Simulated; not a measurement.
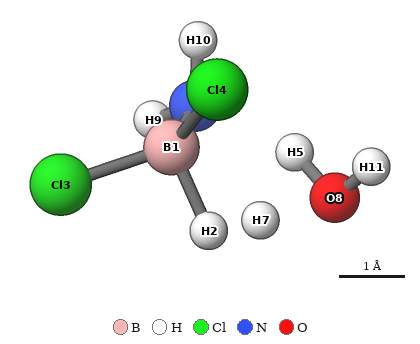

**Figure 1.** The structure as given in the input (ball-and-stick view, seen at an oblique angle; atoms are numbered from 1 in the order of the input). Bond lengths as drawn: B–Cl 1.82 Å, B–H 1.42 Å, B–N 1.49 Å, H–N 1.02 Å and H–O 0.97 to 1.01 Å.

Molecular dynamics, with input and output: BNH$_{6}$Cl$_{2}$O (part 1 of 2)

System: BNH$_{6}$Cl$_{2}$O.
Method: RKS PBE0/def2-SVP.

It belongs to a series of runs on one base structure; here: dynamics from the highest image of the converged band. Figures and captions count atoms from 1; the log counts them from 0 in places.

### The input
```yaml
crystal:
  periodic: [false, false, false]
  atoms:
    - { symbol: B, position_ang: [-0.101732, -0.913314, -0.337786] }
    - { symbol: H, position_ang: [1.237852, -0.469217, -0.493616] }
    - { symbol: Cl, position_ang: [-0.08642, -1.977336, -1.81347] }
    - { symbol: Cl, position_ang: [-0.098509, -1.771538, 1.269317] }
    - { symbol: H, position_ang: [0.052051, 1.327635, 0.410656] }
    - { symbol: "N", position_ang: [-1.032882, 0.252657, -0.345676] }
    - { symbol: H, position_ang: [1.213803, 0.272504, 0.012809] }
    - { symbol: O, position_ang: [1.007273, 1.477053, 0.710539] }
    - { symbol: H, position_ang: [-1.348195, 0.502781, -1.28147] }
    - { symbol: H, position_ang: [-1.856485, 0.061397, 0.222098] }
    - { symbol: H, position_ang: [1.013144, 1.237177, 1.6466] }
basis:
  gaussian: { orbitals: def2-SVP }
hamiltonian:
  xc: pbe0
md:
  timestep: 0.5
  n_steps: 155
  ensemble: nve
  temperature: 300.0
  initial_velocities: maxwell_boltzmann
  seed: 3839
```

Machine: 2 threads of Arm Neoverse V2, 24 GiB of memory available, shared host.

Launch command:
```bash
dft run input.yaml --threads 2 --pin off --max-ram 3072MiB --backend cpu --events-out ev --progress --plain --runs-dir out
```

### Output
```
Engine: dft, aarch64-unknown-linux-gnu
Functional definition: PBE0
  parameter a = 0.25
  parameter kappa = 0.804
  parameter beta = 0.06672455060314922
  exchange = (1 - a)*pbe_x(kappa = kappa, mu = beta*pi^2/3) + a*exact_x
  correlation = pbe_c(beta = beta)
1144 factors; integrals over basis functions are off by at most 4.5e-4 eV
mean field evaluation 1: about -29328.5537 eV, gradient 5.6e1 eV
mean field evaluation 2: about -29323.9030 eV, gradient 7.3e1 eV
mean field evaluation 4: about -29334.3401 eV, gradient 2.3e0 eV
mean field evaluation 8: about -29334.4003 eV, gradient 1.2e-1 eV
mean field -29334.40030054 eV, -1078.0193274742 hartree, gradient 4.7e-5 eV, S^2 0.000000; 0 other end points of the search recorded, 0 dependent functions left out
the calculation of the forces begins
reference -29334.40032280 eV, -1078.0193282922 hartree; 30, 30 occupied and 78, 78 virtual orbitals, 1144 factors
md step     0: t =     0.00 fs  T =   300.0 K  F+E_penalty+E_count = -29334.40030054 eV  E_kin = 0.349002 eV  conserved = -29334.05129854 eV  (26 SCF iters)
these checks for a lower state are left out or cut short: starts, cluster_reference, orbital_swaps, neighbouring_geometries, increment
1144 factors; integrals over basis functions are off by at most 4.8e-4 eV
mean field evaluation 16: about -29334.3368 eV, gradient 1.4e0 eV
mean field -29334.39235771 eV, -1078.0190355805 hartree, gradient 1.1e-5 eV, S^2 0.000000; 0 other end points of the search recorded, 0 dependent functions left out
the calculation of the forces begins
reference -29334.39237997 eV, -1078.0190363987 hartree; 30, 30 occupied and 78, 78 virtual orbitals, 1144 factors
md step     1: t =     0.50 fs  T =   293.3 K  F+E_penalty+E_count = -29334.39235771 eV  E_kin = 0.341243 eV  conserved = -29334.05111516 eV  (31 SCF iters)
[... from here on the SCF iterations and repeated set-up lines of each step are left out, up to the last step ...]
md step     2: t =     1.00 fs  T =   274.7 K  F+E_penalty+E_count = -29334.37029892 eV  E_kin = 0.319516 eV  conserved = -29334.05078271 eV  (31 SCF iters)
md step     3: t =     1.50 fs  T =   248.2 K  F+E_penalty+E_count = -29334.33910871 eV  E_kin = 0.288691 eV  conserved = -29334.05041721 eV  (31 SCF iters)
md step     4: t =     2.00 fs  T =   218.6 K  F+E_penalty+E_count = -29334.30441136 eV  E_kin = 0.254294 eV  conserved = -29334.05011692 eV  (32 SCF iters)
md step     5: t =     2.50 fs  T =   190.0 K  F+E_penalty+E_count = -29334.27091936 eV  E_kin = 0.220987 eV  conserved = -29334.04993232 eV  (32 SCF iters)
md step     6: t =     3.00 fs  T =   164.8 K  F+E_penalty+E_count = -29334.24160102 eV  E_kin = 0.191742 eV  conserved = -29334.04985923 eV  (32 SCF iters)
md step     7: t =     3.50 fs  T =   144.3 K  F+E_penalty+E_count = -29334.21769881 eV  E_kin = 0.167843 eV  conserved = -29334.04985553 eV  (32 SCF iters)
md step     8: t =     4.00 fs  T =   128.5 K  F+E_penalty+E_count = -29334.19933914 eV  E_kin = 0.149465 eV  conserved = -29334.04987425 eV  (25 SCF iters)
md step     9: t =     4.50 fs  T =   117.2 K  F+E_penalty+E_count = -29334.18624747 eV  E_kin = 0.136357 eV  conserved = -29334.04989002 eV  (25 SCF iters)
md step    10: t =     5.00 fs  T =   110.3 K  F+E_penalty+E_count = -29334.17816637 eV  E_kin = 0.128262 eV  conserved = -29334.04990433 eV  (32 SCF iters)
md step    11: t =     5.50 fs  T =   107.4 K  F+E_penalty+E_count = -29334.17485706 eV  E_kin = 0.124919 eV  conserved = -29334.04993820 eV  (31 SCF iters)
md step    12: t =     6.00 fs  T =   108.1 K  F+E_penalty+E_count = -29334.17580820 eV  E_kin = 0.125794 eV  conserved = -29334.05001414 eV  (31 SCF iters)
md step    13: t =     6.50 fs  T =   111.6 K  F+E_penalty+E_count = -29334.17991516 eV  E_kin = 0.129776 eV  conserved = -29334.05013924 eV  (32 SCF iters)
md step    14: t =     7.00 fs  T =   116.1 K  F+E_penalty+E_count = -29334.18538453 eV  E_kin = 0.135089 eV  conserved = -29334.05029565 eV  (32 SCF iters)
md step    15: t =     7.50 fs  T =   120.0 K  F+E_penalty+E_count = -29334.19001302 eV  E_kin = 0.139571 eV  conserved = -29334.05044161 eV  (32 SCF iters)
md step    16: t =     8.00 fs  T =   121.5 K  F+E_penalty+E_count = -29334.19181753 eV  E_kin = 0.141291 eV  conserved = -29334.05052623 eV  (31 SCF iters)
md step    17: t =     8.50 fs  T =   119.7 K  F+E_penalty+E_count = -29334.18980045 eV  E_kin = 0.139292 eV  conserved = -29334.05050878 eV  (28 SCF iters)
md step    18: t =     9.00 fs  T =   115.3 K  F+E_penalty+E_count = -29334.18454324 eV  E_kin = 0.134166 eV  conserved = -29334.05037706 eV  (32 SCF iters)
md step    19: t =     9.50 fs  T =   110.2 K  F+E_penalty+E_count = -29334.17835610 eV  E_kin = 0.128199 eV  conserved = -29334.05015746 eV  (31 SCF iters)
md step    20: t =    10.00 fs  T =   107.4 K  F+E_penalty+E_count = -29334.17481669 eV  E_kin = 0.124895 eV  conserved = -29334.04992191 eV  (30 SCF iters)
md step    21: t =    10.50 fs  T =   109.9 K  F+E_penalty+E_count = -29334.17761601 eV  E_kin = 0.127837 eV  conserved = -29334.04977903 eV  (31 SCF iters)
md step    22: t =    11.00 fs  T =   119.6 K  F+E_penalty+E_count = -29334.18890313 eV  E_kin = 0.139079 eV  conserved = -29334.04982380 eV  (30 SCF iters)
md step    23: t =    11.50 fs  T =   135.7 K  F+E_penalty+E_count = -29334.20789394 eV  E_kin = 0.157830 eV  conserved = -29334.05006441 eV  (30 SCF iters)
md step    24: t =    12.00 fs  T =   155.1 K  F+E_penalty+E_count = -29334.23078220 eV  E_kin = 0.180384 eV  conserved = -29334.05039852 eV  (32 SCF iters)
md step    25: t =    12.50 fs  T =   173.3 K  F+E_penalty+E_count = -29334.25226334 eV  E_kin = 0.201586 eV  conserved = -29334.05067701 eV  (32 SCF iters)
md step    26: t =    13.00 fs  T =   186.5 K  F+E_penalty+E_count = -29334.26776494 eV  E_kin = 0.216969 eV  conserved = -29334.05079624 eV  (32 SCF iters)
md step    27: t =    13.50 fs  T =   192.8 K  F+E_penalty+E_count = -29334.27506128 eV  E_kin = 0.224321 eV  conserved = -29334.05074076 eV  (32 SCF iters)
md step    28: t =    14.00 fs  T =   192.6 K  F+E_penalty+E_count = -29334.27461177 eV  E_kin = 0.224050 eV  conserved = -29334.05056137 eV  (32 SCF iters)
md step    29: t =    14.50 fs  T =   187.8 K  F+E_penalty+E_count = -29334.26884991 eV  E_kin = 0.218513 eV  conserved = -29334.05033659 eV  (32 SCF iters)
md step    30: t =    15.00 fs  T =   181.3 K  F+E_penalty+E_count = -29334.26100729 eV  E_kin = 0.210869 eV  conserved = -29334.05013869 eV  (32 SCF iters)
md step    31: t =    15.50 fs  T =   175.3 K  F+E_penalty+E_count = -29334.25398566 eV  E_kin = 0.203968 eV  conserved = -29334.05001716 eV  (32 SCF iters)
md step    32: t =    16.00 fs  T =   171.5 K  F+E_penalty+E_count = -29334.24956248 eV  E_kin = 0.199570 eV  conserved = -29334.04999199 eV  (32 SCF iters)
md step    33: t =    16.50 fs  T =   170.2 K  F+E_penalty+E_count = -29334.24805843 eV  E_kin = 0.198006 eV  conserved = -29334.05005254 eV  (32 SCF iters)
md step    34: t =    17.00 fs  T =   170.5 K  F+E_penalty+E_count = -29334.24850061 eV  E_kin = 0.198341 eV  conserved = -29334.05015968 eV  (32 SCF iters)
md step    35: t =    17.50 fs  T =   171.0 K  F+E_penalty+E_count = -29334.24922818 eV  E_kin = 0.198970 eV  conserved = -29334.05025834 eV  (27 SCF iters)
md step    36: t =    18.00 fs  T =   170.6 K  F+E_penalty+E_count = -29334.24874269 eV  E_kin = 0.198445 eV  conserved = -29334.05029775 eV  (32 SCF iters)
md step    37: t =    18.50 fs  T =   168.7 K  F+E_penalty+E_count = -29334.24647436 eV  E_kin = 0.196218 eV  conserved = -29334.05025623 eV  (30 SCF iters)
md step    38: t =    19.00 fs  T =   165.9 K  F+E_penalty+E_count = -29334.24309786 eV  E_kin = 0.192945 eV  conserved = -29334.05015335 eV  (31 SCF iters)
md step    39: t =    19.50 fs  T =   163.5 K  F+E_penalty+E_count = -29334.24021004 eV  E_kin = 0.190167 eV  conserved = -29334.05004322 eV  (31 SCF iters)
md step    40: t =    20.00 fs  T =   162.9 K  F+E_penalty+E_count = -29334.23949903 eV  E_kin = 0.189513 eV  conserved = -29334.04998575 eV  (31 SCF iters)
md step    41: t =    20.50 fs  T =   164.9 K  F+E_penalty+E_count = -29334.24183291 eV  E_kin = 0.191818 eV  conserved = -29334.05001498 eV  (30 SCF iters)
md step    42: t =    21.00 fs  T =   169.0 K  F+E_penalty+E_count = -29334.24674436 eV  E_kin = 0.196622 eV  conserved = -29334.05012244 eV  (31 SCF iters)
md step    43: t =    21.50 fs  T =   173.9 K  F+E_penalty+E_count = -29334.25256348 eV  E_kin = 0.202300 eV  conserved = -29334.05026366 eV  (31 SCF iters)
md step    44: t =    22.00 fs  T =   177.7 K  F+E_penalty+E_count = -29334.25710390 eV  E_kin = 0.206723 eV  conserved = -29334.05038090 eV  (31 SCF iters)
md step    45: t =    22.50 fs  T =   178.9 K  F+E_penalty+E_count = -29334.25855091 eV  E_kin = 0.208121 eV  conserved = -29334.05042949 eV  (32 SCF iters)
md step    46: t =    23.00 fs  T =   176.9 K  F+E_penalty+E_count = -29334.25615388 eV  E_kin = 0.205760 eV  conserved = -29334.05039349 eV  (31 SCF iters)
md step    47: t =    23.50 fs  T =   172.1 K  F+E_penalty+E_count = -29334.25047933 eV  E_kin = 0.200194 eV  conserved = -29334.05028565 eV  (32 SCF iters)
md step    48: t =    24.00 fs  T =   166.0 K  F+E_penalty+E_count = -29334.24321098 eV  E_kin = 0.193072 eV  conserved = -29334.05013870 eV  (31 SCF iters)
md step    49: t =    24.50 fs  T =   160.4 K  F+E_penalty+E_count = -29334.23664320 eV  E_kin = 0.186652 eV  conserved = -29334.04999105 eV  (31 SCF iters)
md step    50: t =    25.00 fs  T =   157.5 K  F+E_penalty+E_count = -29334.23307842 eV  E_kin = 0.183203 eV  conserved = -29334.04987583 eV  (32 SCF iters)
md step    51: t =    25.50 fs  T =   158.6 K  F+E_penalty+E_count = -29334.23430939 eV  E_kin = 0.184496 eV  conserved = -29334.04981379 eV  (31 SCF iters)
md step    52: t =    26.00 fs  T =   164.6 K  F+E_penalty+E_count = -29334.24130714 eV  E_kin = 0.191498 eV  conserved = -29334.04980915 eV  (31 SCF iters)
md step    53: t =    26.50 fs  T =   175.6 K  F+E_penalty+E_count = -29334.25416625 eV  E_kin = 0.204315 eV  conserved = -29334.04985154 eV  (27 SCF iters)
md step    54: t =    27.00 fs  T =   191.1 K  F+E_penalty+E_count = -29334.27227076 eV  E_kin = 0.222347 eV  conserved = -29334.04992372 eV  (31 SCF iters)
md step    55: t =    27.50 fs  T =   210.2 K  F+E_penalty+E_count = -29334.29456489 eV  E_kin = 0.244555 eV  conserved = -29334.05000949 eV  (31 SCF iters)
md step    56: t =    28.00 fs  T =   231.8 K  F+E_penalty+E_count = -29334.31980234 eV  E_kin = 0.269704 eV  conserved = -29334.05009843 eV  (31 SCF iters)
md step    57: t =    28.50 fs  T =   254.9 K  F+E_penalty+E_count = -29334.34671555 eV  E_kin = 0.296530 eV  conserved = -29334.05018509 eV  (30 SCF iters)
md step    58: t =    29.00 fs  T =   278.4 K  F+E_penalty+E_count = -29334.37413177 eV  E_kin = 0.323864 eV  conserved = -29334.05026749 eV  (31 SCF iters)
md step    59: t =    29.50 fs  T =   301.5 K  F+E_penalty+E_count = -29334.40106800 eV  E_kin = 0.350719 eV  conserved = -29334.05034851 eV  (31 SCF iters)
md step    60: t =    30.00 fs  T =   323.5 K  F+E_penalty+E_count = -29334.42679196 eV  E_kin = 0.376359 eV  conserved = -29334.05043326 eV  (30 SCF iters)
md step    61: t =    30.50 fs  T =   344.2 K  F+E_penalty+E_count = -29334.45089746 eV  E_kin = 0.400392 eV  conserved = -29334.05050526 eV  (30 SCF iters)
md step    62: t =    31.00 fs  T =   363.8 K  F+E_penalty+E_count = -29334.47370202 eV  E_kin = 0.423214 eV  conserved = -29334.05048803 eV  (30 SCF iters)
md step    63: t =    31.50 fs  T =   384.4 K  F+E_penalty+E_count = -29334.49744273 eV  E_kin = 0.447206 eV  conserved = -29334.05023696 eV  (30 SCF iters)
md step    64: t =    32.00 fs  T =   411.4 K  F+E_penalty+E_count = -29334.52824484 eV  E_kin = 0.478607 eV  conserved = -29334.04963752 eV  (30 SCF iters)
md step    65: t =    32.50 fs  T =   454.3 K  F+E_penalty+E_count = -29334.57733070 eV  E_kin = 0.528510 eV  conserved = -29334.04882040 eV  (31 SCF iters)
md step    66: t =    33.00 fs  T =   524.5 K  F+E_penalty+E_count = -29334.65845332 eV  E_kin = 0.610130 eV  conserved = -29334.04832330 eV  (31 SCF iters)
md step    67: t =    33.50 fs  T =   628.2 K  F+E_penalty+E_count = -29334.77971453 eV  E_kin = 0.730811 eV  conserved = -29334.04890305 eV  (31 SCF iters)
md step    68: t =    34.00 fs  T =   758.2 K  F+E_penalty+E_count = -29334.93300461 eV  E_kin = 0.881991 eV  conserved = -29334.05101404 eV  (30 SCF iters)
md step    69: t =    34.50 fs  T =   888.7 K  F+E_penalty+E_count = -29335.08841057 eV  E_kin = 1.033905 eV  conserved = -29334.05450561 eV  (30 SCF iters)
md step    70: t =    35.00 fs  T =   978.7 K  F+E_penalty+E_count = -29335.19742813 eV  E_kin = 1.138584 eV  conserved = -29334.05884365 eV  (31 SCF iters)
md step    71: t =    35.50 fs  T =   980.8 K  F+E_penalty+E_count = -29335.20351458 eV  E_kin = 1.140984 eV  conserved = -29334.06253024 eV  (27 SCF iters)
md step    72: t =    36.00 fs  T =   865.7 K  F+E_penalty+E_count = -29335.06862867 eV  E_kin = 1.007055 eV  conserved = -29334.06157403 eV  (31 SCF iters)
md step    73: t =    36.50 fs  T =   668.2 K  F+E_penalty+E_count = -29334.82967456 eV  E_kin = 0.777356 eV  conserved = -29334.05231810 eV  (30 SCF iters)
md step    74: t =    37.00 fs  T =   511.7 K  F+E_penalty+E_count = -29334.63636719 eV  E_kin = 0.595253 eV  conserved = -29334.04111459 eV  (31 SCF iters)
md step    75: t =    37.50 fs  T =   522.3 K  F+E_penalty+E_count = -29334.64962315 eV  E_kin = 0.607564 eV  conserved = -29334.04205867 eV  (31 SCF iters)
md step    76: t =    38.00 fs  T =   689.9 K  F+E_penalty+E_count = -29334.85623331 eV  E_kin = 0.802534 eV  conserved = -29334.05369904 eV  (31 SCF iters)
md step    77: t =    38.50 fs  T =   881.6 K  F+E_penalty+E_count = -29335.08745842 eV  E_kin = 1.025606 eV  conserved = -29334.06185193 eV  (30 SCF iters)
md step    78: t =    39.00 fs  T =   985.2 K  F+E_penalty+E_count = -29335.20827778 eV  E_kin = 1.146152 eV  conserved = -29334.06212590 eV  (30 SCF iters)
md step    79: t =    39.50 fs  T =   975.8 K  F+E_penalty+E_count = -29335.19393982 eV  E_kin = 1.135187 eV  conserved = -29334.05875293 eV  (30 SCF iters)
md step    80: t =    40.00 fs  T =   881.9 K  F+E_penalty+E_count = -29335.08129999 eV  E_kin = 1.025966 eV  conserved = -29334.05533362 eV  (30 SCF iters)
md step    81: t =    40.50 fs  T =   742.2 K  F+E_penalty+E_count = -29334.91620010 eV  E_kin = 0.863408 eV  conserved = -29334.05279193 eV  (31 SCF iters)
md step    82: t =    41.00 fs  T =   589.1 K  F+E_penalty+E_count = -29334.73612413 eV  E_kin = 0.685362 eV  conserved = -29334.05076192 eV  (30 SCF iters)
md step    83: t =    41.50 fs  T =   450.3 K  F+E_penalty+E_count = -29334.57272832 eV  E_kin = 0.523845 eV  conserved = -29334.04888285 eV  (30 SCF iters)
md step    84: t =    42.00 fs  T =   350.8 K  F+E_penalty+E_count = -29334.45545078 eV  E_kin = 0.408064 eV  conserved = -29334.04738664 eV  (31 SCF iters)
md step    85: t =    42.50 fs  T =   309.9 K  F+E_penalty+E_count = -29334.40734885 eV  E_kin = 0.360480 eV  conserved = -29334.04686934 eV  (31 SCF iters)
md step    86: t =    43.00 fs  T =   334.3 K  F+E_penalty+E_count = -29334.43640606 eV  E_kin = 0.388884 eV  conserved = -29334.04752177 eV  (31 SCF iters)
md step    87: t =    43.50 fs  T =   416.1 K  F+E_penalty+E_count = -29334.53284598 eV  E_kin = 0.484014 eV  conserved = -29334.04883176 eV  (31 SCF iters)
md step    88: t =    44.00 fs  T =   538.3 K  F+E_penalty+E_count = -29334.67642062 eV  E_kin = 0.626209 eV  conserved = -29334.05021138 eV  (31 SCF iters)
md step    89: t =    44.50 fs  T =   682.0 K  F+E_penalty+E_count = -29334.84513118 eV  E_kin = 0.793433 eV  conserved = -29334.05169785 eV  (27 SCF iters)
md step    90: t =    45.00 fs  T =   826.5 K  F+E_penalty+E_count = -29335.01548602 eV  E_kin = 0.961513 eV  conserved = -29334.05397330 eV  (29 SCF iters)
md step    91: t =    45.50 fs  T =   942.3 K  F+E_penalty+E_count = -29335.15394933 eV  E_kin = 1.096221 eV  conserved = -29334.05772809 eV  (30 SCF iters)
md step    92: t =    46.00 fs  T =   986.1 K  F+E_penalty+E_count = -29335.20953341 eV  E_kin = 1.147163 eV  conserved = -29334.06237068 eV  (31 SCF iters)
md step    93: t =    46.50 fs  T =   913.8 K  F+E_penalty+E_count = -29335.12726149 eV  E_kin = 1.063093 eV  conserved = -29334.06416865 eV  (30 SCF iters)
md step    94: t =    47.00 fs  T =   729.4 K  F+E_penalty+E_count = -29334.90561820 eV  E_kin = 0.848517 eV  conserved = -29334.05710104 eV  (30 SCF iters)
md step    95: t =    47.50 fs  T =   540.7 K  F+E_penalty+E_count = -29334.67223612 eV  E_kin = 0.629069 eV  conserved = -29334.04316684 eV  (30 SCF iters)
md step    96: t =    48.00 fs  T =   510.7 K  F+E_penalty+E_count = -29334.63345073 eV  E_kin = 0.594106 eV  conserved = -29334.03934478 eV  (30 SCF iters)
md step    97: t =    48.50 fs  T =   679.6 K  F+E_penalty+E_count = -29334.84233147 eV  E_kin = 0.790607 eV  conserved = -29334.05172482 eV  (30 SCF iters)
md step    98: t =    49.00 fs  T =   909.9 K  F+E_penalty+E_count = -29335.12200897 eV  E_kin = 1.058580 eV  conserved = -29334.06342896 eV  (30 SCF iters)
md step    99: t =    49.50 fs  T =  1049.8 K  F+E_penalty+E_count = -29335.28596390 eV  E_kin = 1.221258 eV  conserved = -29334.06470581 eV  (30 SCF iters)
md step   100: t =    50.00 fs  T =  1056.7 K  F+E_penalty+E_count = -29335.28912447 eV  E_kin = 1.229335 eV  conserved = -29334.05978922 eV  (29 SCF iters)
md step   101: t =    50.50 fs  T =   972.6 K  F+E_penalty+E_count = -29335.18586258 eV  E_kin = 1.131495 eV  conserved = -29334.05436717 eV  (30 SCF iters)
md step   102: t =    51.00 fs  T =   857.1 K  F+E_penalty+E_count = -29335.04817825 eV  E_kin = 0.997127 eV  conserved = -29334.05105088 eV  (30 SCF iters)
md step   103: t =    51.50 fs  T =   749.8 K  F+E_penalty+E_count = -29334.92235444 eV  E_kin = 0.872253 eV  conserved = -29334.05010099 eV  (30 SCF iters)
md step   104: t =    52.00 fs  T =   663.0 K  F+E_penalty+E_count = -29334.82170291 eV  E_kin = 0.771251 eV  conserved = -29334.05045176 eV  (29 SCF iters)
md step   105: t =    52.50 fs  T =   592.8 K  F+E_penalty+E_count = -29334.74050055 eV  E_kin = 0.689684 eV  conserved = -29334.05081677 eV  (30 SCF iters)
md step   106: t =    53.00 fs  T =   534.5 K  F+E_penalty+E_count = -29334.67237472 eV  E_kin = 0.621789 eV  conserved = -29334.05058579 eV  (31 SCF iters)
md step   107: t =    53.50 fs  T =   489.8 K  F+E_penalty+E_count = -29334.61970645 eV  E_kin = 0.569814 eV  conserved = -29334.04989273 eV  (28 SCF iters)
md step   108: t =    54.00 fs  T =   466.8 K  F+E_penalty+E_count = -29334.59218681 eV  E_kin = 0.543034 eV  conserved = -29334.04915285 eV  (31 SCF iters)
md step   109: t =    54.50 fs  T =   474.5 K  F+E_penalty+E_count = -29334.60072636 eV  E_kin = 0.552038 eV  conserved = -29334.04868799 eV  (30 SCF iters)
md step   110: t =    55.00 fs  T =   518.9 K  F+E_penalty+E_count = -29334.65235783 eV  E_kin = 0.603710 eV  conserved = -29334.04864785 eV  (31 SCF iters)
md step   111: t =    55.50 fs  T =   600.5 K  F+E_penalty+E_count = -29334.74765507 eV  E_kin = 0.698534 eV  conserved = -29334.04912124 eV  (30 SCF iters)
md step   112: t =    56.00 fs  T =   712.6 K  F+E_penalty+E_count = -29334.87929292 eV  E_kin = 0.829020 eV  conserved = -29334.05027332 eV  (30 SCF iters)
md step   113: t =    56.50 fs  T =   840.2 K  F+E_penalty+E_count = -29335.02984989 eV  E_kin = 0.977449 eV  conserved = -29334.05240123 eV  (30 SCF iters)
md step   114: t =    57.00 fs  T =   956.2 K  F+E_penalty+E_count = -29335.16818306 eV  E_kin = 1.112364 eV  conserved = -29334.05581923 eV  (31 SCF iters)
md step   115: t =    57.50 fs  T =  1019.7 K  F+E_penalty+E_count = -29335.24661314 eV  E_kin = 1.186311 eV  conserved = -29334.06030195 eV  (30 SCF iters)
```

The PBE0/def2-SVP dynamics run behind this (11 atoms in its input) took 6.6 min of wall time on 2 threads of Arm Neoverse V2. The machine was shared with other jobs. The program was a development build.
